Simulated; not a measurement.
**Geometry relaxation of C2H7AlS (part 1 of 2)**

C2H7AlS, computed with UKS BHLYP-D4/STO-3G.

It belongs to a series of runs on one base structure; here: start relaxed. Figures and captions count atoms from 1; the log counts them from 0 in places.

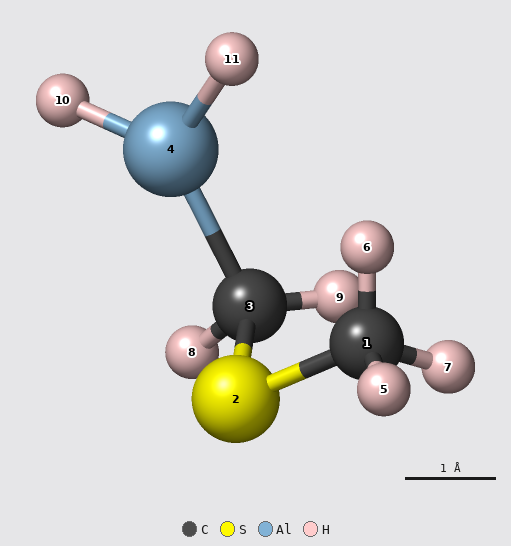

*The input geometry (ball-and-stick view, seen at a tilt; atoms are numbered from 1 in the order of the input). Sticks mark near contacts.*

### Results in brief

- outcome: converged
- total energy: −19394.9227 eV
- mean-field energy: −19394.6064 eV
- largest force (length of the vector) at the end: 0.020 eV/Å
- hardware: 1 thread of Arm Neoverse V1, 24 GiB of memory available, shared host
- wall time: 74 s
- peak memory: 0.14 GiB

### Input file
```yaml
crystal:
  periodic: [false, false, false]
  atoms:
    - { symbol: C, position_ang: [-0.5595, 1.6663, -0.0032] }
    - { symbol: S, position_ang: [1.0664, 1.0724, -0.3354] }
    - { symbol: C, position_ang: [0.5126, -0.6071, -0.8157] }
    - { symbol: Al, position_ang: [0.4027, -1.7368, 0.8202] }
    - { symbol: H, position_ang: [-0.5338, 2.7586, 0.3035] }
    - { symbol: H, position_ang: [-1.1027, 1.1322, 0.7787] }
    - { symbol: H, position_ang: [-1.1868, 1.6757, -0.9403] }
    - { symbol: H, position_ang: [1.3773, -1.0484, -1.4348] }
    - { symbol: H, position_ang: [-0.3928, -0.5725, -1.346] }
    - { symbol: H, position_ang: [1.2388, -3.0459, 1.0366] }
    - { symbol: H, position_ang: [-0.7567, -1.3516, 1.957] }
magnetization:
  spin_polarized: true
basis:
  gaussian: { orbitals: STO-3G }
hamiltonian:
  xc: { name: BHLYP }
  dispersion: d4
relax:
  f_tol: 0.02
  max_steps: 40
```

Command:
```bash
dft run input.yaml --threads 1 --pin off --max-ram 2048MiB --backend cpu --events-out ev --progress --plain --runs-dir out
```

### Output
```
The last accepted step is kept in [file] (removed where the run ends without a failure and the disk answers)
Engine: dft, aarch64-unknown-linux-gnu
Functional definition: BHLYP
  parameter a = 0.5
  exchange = (1 - a)*b88_x + a*exact_x
  correlation = lyp_c
476 factors; integrals over basis functions are off by at most 1.3e-5 eV
mean field evaluation 1: about -19392.5241 eV, gradient 1.1e1 eV
mean field evaluation 2: about -19393.4108 eV, gradient 4.8e0 eV
mean field evaluation 4: about -19393.5590 eV, gradient 2.8e-1 eV
mean field evaluation 8: about -19393.5601 eV, gradient 1.0e-3 eV
mean field -19393.56006946 eV, -712.7001871255 hartree, gradient 2.1e-5 eV, S^2 0.000000; 0 other end points of the search recorded, 0 dependent functions left out
the calculation of the forces begins
reference -19393.56020267 eV, -712.7001920208 hartree; 24, 24 occupied and 11, 11 virtual orbitals, 476 factors
relax step   1: F+E_penalty+E_count = -19393.85528711 eV  Δ(F+E_penalty+E_count) = +0.000e0 eV  max|allowed force component| = 4.148e0 eV/Å  Δτ_max = 0.0000 Å  (22 SCF iters, accepted)
these checks for a lower state are left out or cut short: starts, cluster_reference, orbital_swaps, neighbouring_geometries, increment
476 factors; integrals over basis functions are off by at most 1.2e-5 eV
mean field evaluation 16: about -19394.2134 eV, gradient 2.8e-4 eV
mean field -19394.21336513 eV, -712.7241952984 hartree, gradient 1.4e-5 eV, S^2 0.000000; 0 other end points of the search recorded, 0 dependent functions left out
[... from here on the field's lines of each further geometry are left out, up to the last ...]
relax step   2: F+E_penalty+E_count = -19394.50994590 eV  Δ(F+E_penalty+E_count) = -6.547e-1 eV  max|allowed force component| = 2.150e0 eV/Å  Δτ_max = 0.1970 Å  (25 SCF iters, accepted)
relax step   3: F+E_penalty+E_count = -19394.64976978 eV  Δ(F+E_penalty+E_count) = -1.398e-1 eV  max|allowed force component| = 4.502e-1 eV/Å  Δτ_max = 0.0737 Å  (24 SCF iters, accepted)
relax step   4: F+E_penalty+E_count = -19394.65676001 eV  Δ(F+E_penalty+E_count) = -6.990e-3 eV  max|allowed force component| = 1.083e-1 eV/Å  Δτ_max = 0.0329 Å  (23 SCF iters, accepted)
relax step   5: F+E_penalty+E_count = -19394.65208238 eV  Δ(F+E_penalty+E_count) = +4.678e-3 eV  max|allowed force component| = 4.343e-1 eV/Å  Δτ_max = 0.1074 Å  (23 SCF iters, rejected (line search))
relax step   6: F+E_penalty+E_count = -19394.65968961 eV  Δ(F+E_penalty+E_count) = -2.930e-3 eV  max|allowed force component| = 4.220e-2 eV/Å  Δτ_max = 0.0534 Å  (22 SCF iters, accepted)
relax step   7: F+E_penalty+E_count = -19394.66309467 eV  Δ(F+E_penalty+E_count) = -3.405e-3 eV  max|allowed force component| = 6.142e-2 eV/Å  Δτ_max = 0.1000 Å  (23 SCF iters, accepted)
relax step   8: F+E_penalty+E_count = -19394.66435051 eV  Δ(F+E_penalty+E_count) = -1.256e-3 eV  max|allowed force component| = 2.137e-1 eV/Å  Δτ_max = 0.1490 Å  (23 SCF iters, accepted)
relax step   9: F+E_penalty+E_count = -19394.66570781 eV  Δ(F+E_penalty+E_count) = -1.357e-3 eV  max|allowed force component| = 1.544e-1 eV/Å  Δτ_max = 0.0205 Å  (23 SCF iters, accepted)
relax step  10: F+E_penalty+E_count = -19394.66577717 eV  Δ(F+E_penalty+E_count) = -6.937e-5 eV  max|allowed force component| = 3.358e-1 eV/Å  Δτ_max = 0.0518 Å  (23 SCF iters, accepted)
relax step  11: F+E_penalty+E_count = -19394.66899055 eV  Δ(F+E_penalty+E_count) = -3.213e-3 eV  max|allowed force component| = 9.098e-2 eV/Å  Δτ_max = 0.0320 Å  (23 SCF iters, accepted)
relax step  12: F+E_penalty+E_count = -19394.67104858 eV  Δ(F+E_penalty+E_count) = -2.058e-3 eV  max|allowed force component| = 4.803e-2 eV/Å  Δτ_max = 0.0711 Å  (22 SCF iters, accepted)
relax step  13: F+E_penalty+E_count = -19394.67224025 eV  Δ(F+E_penalty+E_count) = -1.192e-3 eV  max|allowed force component| = 3.106e-1 eV/Å  Δτ_max = 0.1806 Å  (24 SCF iters, accepted)
relax step  14: F+E_penalty+E_count = -19394.67813792 eV  Δ(F+E_penalty+E_count) = -5.898e-3 eV  max|allowed force component| = 1.528e-1 eV/Å  Δτ_max = 0.0260 Å  (24 SCF iters, accepted)
relax step  15: F+E_penalty+E_count = -19394.72294458 eV  Δ(F+E_penalty+E_count) = -4.481e-2 eV  max|allowed force component| = 4.992e-1 eV/Å  Δτ_max = 0.1937 Å  (27 SCF iters, accepted)
relax step  16: F+E_penalty+E_count = -19394.82484196 eV  Δ(F+E_penalty+E_count) = -1.019e-1 eV  max|allowed force component| = 6.694e-1 eV/Å  Δτ_max = 0.1939 Å  (28 SCF iters, accepted)
relax step  17: F+E_penalty+E_count = -19394.72265863 eV  Δ(F+E_penalty+E_count) = +1.022e-1 eV  max|allowed force component| = 1.867e0 eV/Å  Δτ_max = 0.1952 Å  (27 SCF iters, rejected (line search))
relax step  18: F+E_penalty+E_count = -19394.89628301 eV  Δ(F+E_penalty+E_count) = -7.144e-2 eV  max|allowed force component| = 3.586e-1 eV/Å  Δτ_max = 0.0941 Å  (25 SCF iters, accepted)
relax step  19: F+E_penalty+E_count = -19394.91507716 eV  Δ(F+E_penalty+E_count) = -1.879e-2 eV  max|allowed force component| = 1.391e-1 eV/Å  Δτ_max = 0.0998 Å  (23 SCF iters, accepted)
relax step  20: F+E_penalty+E_count = -19394.91362249 eV  Δ(F+E_penalty+E_count) = +1.455e-3 eV  max|allowed force component| = 2.450e-1 eV/Å  Δτ_max = 0.0305 Å  (23 SCF iters, rejected (line search))
relax step  21: F+E_penalty+E_count = -19394.91914591 eV  Δ(F+E_penalty+E_count) = -4.069e-3 eV  max|allowed force component| = 4.200e-2 eV/Å  Δτ_max = 0.0148 Å  (24 SCF iters, accepted)
relax step  22: F+E_penalty+E_count = -19394.92143482 eV  Δ(F+E_penalty+E_count) = -2.289e-3 eV  max|allowed force component| = 6.185e-2 eV/Å  Δτ_max = 0.0750 Å  (24 SCF iters, accepted)
relax step  23: F+E_penalty+E_count = -19394.92236276 eV  Δ(F+E_penalty+E_count) = -9.279e-4 eV  max|allowed force component| = 3.646e-2 eV/Å  Δτ_max = 0.0361 Å  (23 SCF iters, accepted)
the calculation of the forces begins
reference -19394.60638449 eV, -712.7386384935 hartree; 24, 24 occupied and 11, 11 virtual orbitals, 479 factors
relax step  24: F+E_penalty+E_count = -19394.92259678 eV  Δ(F+E_penalty+E_count) = -2.340e-4 eV  max|allowed force component| = 1.573e-2 eV/Å  Δτ_max = 0.0117 Å  (20 SCF iters, accepted)
```

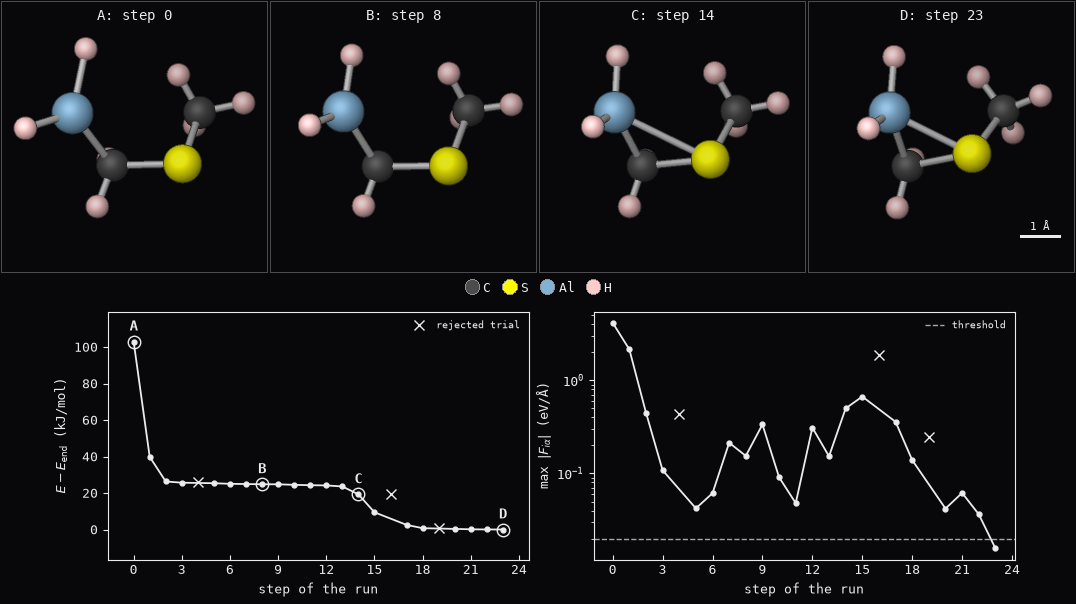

*Frames of the relaxation (ball-and-stick view, seen at a tilt) above the curves, on which the letters mark them (the first geometry is step 0 here and step 1 in the log).*

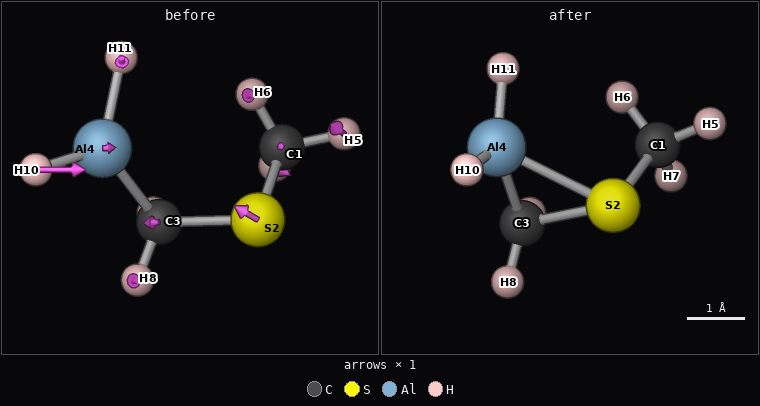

*Before (left) and after (right) the relaxation, at one scale (ball-and-stick view, seen at a tilt). The pink arrows give the displacements, at true length.*

The largest move after the best rigid fit is that of H10, 0.97 Å. By element the largest moves are H 0.97 Å, S 0.55 Å, C 0.35 Å, Al 0.26 Å. Among the contacts that change: S2–Al4 3.109 → 2.349 Å, Al4–H11 1.669 → 1.484 Å, C3–Al4 1.991 → 1.888 Å, Al4–H10 1.568 → 1.482 Å. New bonds form: S2–Al4 (3.11 → 2.35 Å). Among the angles that change: S2–C3–Al4 108.7° → 77.3°, Al4–C3–H8 105.4° → 122.3°, Al4–C3–H9 112.7° → 123.3°. Over 23 geometry steps the energy falls by 103.0 kJ/mol. Largest force component: 4.1 eV/Å at the start, 0.016 eV/Å at the end. The line search rejected the trial steps at points 4, 16, 19 (counted from 0) and went back. (Atoms are counted from 1 in the order of the input.)

```
479 factors; integrals over basis functions are off by at most 1.8e-5 eV
mean field -19394.60625243 eV, -712.7386336406 hartree, gradient 2.6e-5 eV, S^2 0.000000; 1 other end points of the search recorded, 0 dependent functions left out
the calculation of the forces begins
reference -19394.60638449 eV, -712.7386384935 hartree; 24, 24 occupied and 11, 11 virtual orbitals, 479 factors
Total energy: -19394.92272883 eV, -712.7502639338 hartree
Atom 0 at    -0.528607     1.574445     0.085406 Å, force    -0.006067     0.010209     0.004032 eV/Å
Atom 1 at     1.006138     0.618657    -0.036850 Å, force    -0.009018     0.003992    -0.012131 eV/Å
Atom 2 at     0.369699    -0.877955    -0.963634 Å, force     0.001589    -0.002092     0.000813 eV/Å
Atom 3 at     0.396681    -1.479079     0.826365 Å, force    -0.005597     0.000031     0.004997 eV/Å
Atom 4 at    -0.348396     2.445944     0.717340 Å, force    -0.007101    -0.012845    -0.007380 eV/Å
Atom 5 at    -1.336800     0.986451     0.526928 Å, force     0.014293     0.009230    -0.010123 eV/Å
Atom 6 at    -0.846990     1.921669    -0.900154 Å, force     0.006515    -0.005970     0.015726 eV/Å
Atom 7 at     1.129520    -1.168557    -1.686983 Å, force    -0.001224    -0.000350     0.004723 eV/Å
Atom 8 at    -0.543671    -0.606909    -1.489005 Å, force     0.003486     0.003585    -0.000073 eV/Å
Atom 9 at     1.607663    -2.179679     1.316384 Å, force     0.002353    -0.001378    -0.002100 eV/Å
Atom 10 at    -0.839739    -1.292087     1.624802 Å, force     0.000772    -0.004411     0.001517 eV/Å
Dipole moment:    -0.146800     0.245300    -0.104228 e Å
```

### Trajectory as extended XYZ (Å, eV, eV/Å), 24 frames, from step=1 to step=24
```
11
Properties=species:S:1:pos:R:3:forces:R:3 step=1 energy=-19393.85529
C    -0.5595    1.6663   -0.0032   -1.9352   2.9368  -0.6971
S     1.0664    1.0724   -0.3354    0.6584  -0.6012  -0.2625
C     0.5126   -0.6071   -0.8157    4.1476  -2.1522   2.0703
Al    0.4027   -1.7368    0.8202   -1.8684   0.0463   1.1773
H    -0.5338    2.7586    0.3035    0.2083  -1.6108  -0.2293
H    -1.1027    1.1322    0.7787    0.0306  -0.2127  -0.0042
H    -1.1868    1.6757   -0.9403    0.5649  -0.3266   1.1566
H     1.3773   -1.0484   -1.4348   -2.0527   0.9052   0.6075
H    -0.3928   -0.5725   -1.3460   -1.3571   0.1019  -1.3661
H     1.2388   -3.0459    1.0366   -0.7068   1.5510  -0.3221
H    -0.7567   -1.3516    1.9570    2.3103  -0.6378  -2.1304
11
Properties=species:S:1:pos:R:3:forces:R:3 step=2 energy=-19394.50995
C    -0.5847    1.7100   -0.0059   -0.7181   0.1147  -0.0302
S     1.0428    1.0361   -0.3189    0.6402  -0.1102  -0.0066
C     0.5602   -0.6805   -0.7465   -0.1613  -0.1436   0.1785
Al    0.2870   -1.7625    0.8316    2.1503  -0.2711  -2.1435
H    -0.5068    2.7554    0.3166    0.0938  -0.2452  -0.1310
H    -1.1195    1.1650    0.7772    0.0254   0.0067   0.0515
H    -1.2152    1.6755   -0.9048    0.1016   0.1020   0.1616
H     1.3455   -1.0583   -1.4164   -0.1898   0.0207   0.3553
H    -0.3372   -0.6170   -1.3604   -0.1376  -0.0174  -0.1564
H     1.2010   -2.9166    1.0191   -0.0888  -0.1426   0.0558
H    -0.6076   -1.3640    1.8288   -1.7157   0.6859   1.6650
11
Properties=species:S:1:pos:R:3:forces:R:3 step=3 energy=-19394.64977
C    -0.5866    1.6903    0.0033   -0.2714   0.1473   0.0972
S     1.0560    1.0424   -0.3377    0.0953  -0.1119  -0.0610
C     0.5561   -0.6688   -0.7609    0.0389  -0.1328   0.0734
Al    0.3307   -1.7275    0.8199    0.2627  -0.0319  -0.4502
H    -0.4967    2.7336    0.3117    0.0113  -0.0179  -0.0145
H    -1.0969    1.1513    0.8076    0.0569  -0.0115  -0.0240
H    -1.2358    1.6584   -0.8777    0.0658  -0.0129   0.0264
H     1.3501   -1.0665   -1.3971   -0.0366   0.0220   0.0286
H    -0.3370   -0.6219   -1.3898    0.0360   0.0107   0.0227
H     1.1975   -2.9185    1.0222   -0.0063   0.0300   0.0427
H    -0.6721   -1.3299    1.8189   -0.2525   0.1089   0.2586
11
Properties=species:S:1:pos:R:3:forces:R:3 step=4 energy=-19394.65676
C    -0.5898    1.6900    0.0173   -0.1068  -0.0212   0.0150
S     1.0498    1.0388   -0.3564    0.1083  -0.0031  -0.0164
C     0.5632   -0.6766   -0.7753   -0.0431  -0.0204   0.0219
Al    0.3235   -1.7214    0.8042   -0.0291   0.0258   0.0393
H    -0.4950    2.7356    0.3149    0.0255  -0.0187  -0.0004
H    -1.0786    1.1514    0.8342    0.0169   0.0071  -0.0084
H    -1.2515    1.6483   -0.8525    0.0070  -0.0031   0.0161
H     1.3661   -1.0747   -1.3983   -0.0089   0.0347   0.0032
H    -0.3219   -0.6356   -1.4141   -0.0019  -0.0058  -0.0169
H     1.1962   -2.9024    1.0384   -0.0124   0.0227   0.0176
H    -0.6964   -1.3105    1.8082    0.0444  -0.0180  -0.0709
11
Properties=species:S:1:pos:R:3:forces:R:3 step=5 energy=-19394.65208 accepted=F
C    -0.5857    1.6692    0.0397    0.4343   0.0705  -0.0681
S     1.0552    1.0369   -0.4034   -0.3773  -0.2261   0.0816
C     0.5472   -0.6870   -0.8002    0.2895   0.2733  -0.1255
Al    0.3165   -1.6964    0.8039   -0.1785   0.0625  -0.1089
H    -0.4631    2.7106    0.3385   -0.1293   0.0395   0.0232
H    -1.0346    1.1246    0.8721   -0.0340  -0.0352   0.0308
H    -1.2737    1.6332   -0.8074   -0.0518  -0.0028  -0.0023
H     1.3659   -1.0758   -1.4069    0.0037  -0.1200  -0.0148
H    -0.3162   -0.6374   -1.4701   -0.0292  -0.0778   0.1501
H     1.2221   -2.8312    1.1146    0.0548   0.0206   0.0015
H    -0.7681   -1.3038    1.7397    0.0178  -0.0043   0.0325
11
Properties=species:S:1:pos:R:3:forces:R:3 step=6 energy=-19394.65969
C    -0.5854    1.6789    0.0280    0.0359   0.0132  -0.0020
S     1.0539    1.0352   -0.3725   -0.0330  -0.0422   0.0080
C     0.5582   -0.6796   -0.7887    0.0320   0.0100  -0.0244
Al    0.3145   -1.7100    0.7988    0.0030   0.0358   0.0227
H    -0.4842    2.7231    0.3273   -0.0118  -0.0022   0.0045
H    -1.0590    1.1366    0.8503    0.0019  -0.0051   0.0036
H    -1.2584    1.6390   -0.8326   -0.0038  -0.0040   0.0084
H     1.3651   -1.0777   -1.4060   -0.0108  -0.0046   0.0001
H    -0.3215   -0.6362   -1.4349   -0.0047  -0.0055   0.0076
H     1.2099   -2.8647    1.0736   -0.0107   0.0192   0.0003
H    -0.7276   -1.3017    1.7772    0.0020  -0.0144  -0.0288
```
